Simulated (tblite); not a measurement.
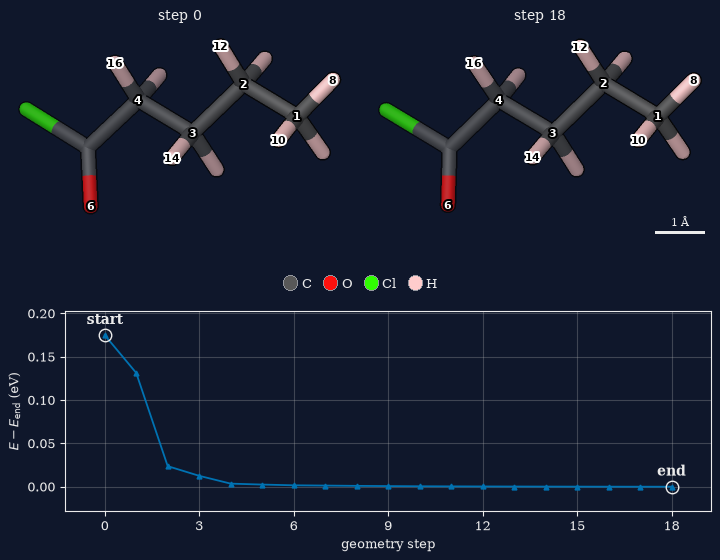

First and last geometry of a relaxation of C5H9ClO, with the history of the run. The picture is a stick view, seen at a tilt.

Method: tblite 0.8.0, GFN2-xTB geometry optimisation, gas phase. 

> What do the curves and the structures tell?

It converged. The energy falls by 0.175 eV in 18 geometry steps. The largest move after the best rigid fit is that of the O atom, 0.075 Å. By element the largest moves are O 0.075 Å, C 0.046 Å, H 0.024 Å, Cl 0.016 Å. Near-neighbour distances that change, for instance: C–O 1.236 → 1.182 Å, C–Cl 1.741 → 1.781 Å, C–C 1.510 → 1.490 Å, C–C 1.508 → 1.524 Å. Among the angles between lasting bonds that change: C–C–O 122.7° → 129.1°, O–C–Cl 125.3° → 119.5°. Cost: 0.09 s on 1 thread of Arm Neoverse V2, on a shared host.
